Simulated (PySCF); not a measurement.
```yaml
atoms:
  - { symbol: Si, position_ang: [3.2343, 0.2234, 0.1540] }
  - { symbol: S, position_ang: [1.4045, 1.0731, -0.6171] }
  - { symbol: B, position_ang: [0.1357, -0.0361, -0.0605] }
  - { symbol: C, position_ang: [-1.3348, 0.2531, -0.4516] }
  - { symbol: C, position_ang: [-2.3068, -0.8321, -0.6965] }
  - { symbol: C, position_ang: [-2.4492, -0.1170, 0.5540] }
  - { symbol: H, position_ang: [3.1383, 0.1682, 1.6077] }
  - { symbol: H, position_ang: [3.3953, -1.1101, -0.4114] }
  - { symbol: H, position_ang: [4.2370, 1.1651, -0.3121] }
  - { symbol: H, position_ang: [0.4211, -0.9628, 0.5966] }
  - { symbol: H, position_ang: [-1.4985, 1.1569, -1.0415] }
  - { symbol: H, position_ang: [-2.9800, -0.9620, -1.5173] }
  - { symbol: H, position_ang: [-2.1197, -0.5891, 1.4698] }
  - { symbol: H, position_ang: [-3.2779, 0.5687, 0.7039] }
```

Geometry: GFN2-xTB.

These are results of UKS B3LYP, pcH-1 on B C H S Si, non-relativistic, mean-field spin-orbit, GIAO in PySCF, not measurements.

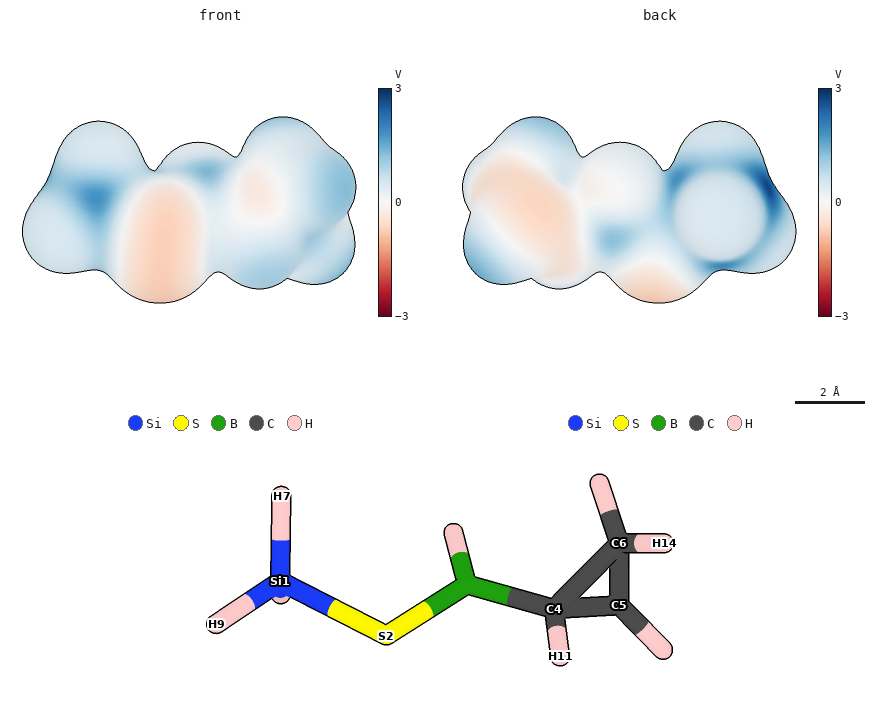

C3H8BSSi (SMILES [SiH3]SB[C@H]1[CH]C1) (doublet). The electrostatic potential painted on the density surface at 0.004 e/bohr³, seen from the front and from behind; red is negative and blue positive. The bare structure is drawn below in the same view.

Describe the electrostatic potential map.

Answer. The most negative region (about −0.7 V) lies over S2, the most positive (about +2.4 V) over Si1.

Timing: the PySCF run behind this (14 atoms in its input) needed 85 s of wall time on one thread of Intel Xeon at 2.7 GHz, with a peak memory of 0.94 GiB. The host was shared, so the time is rough.
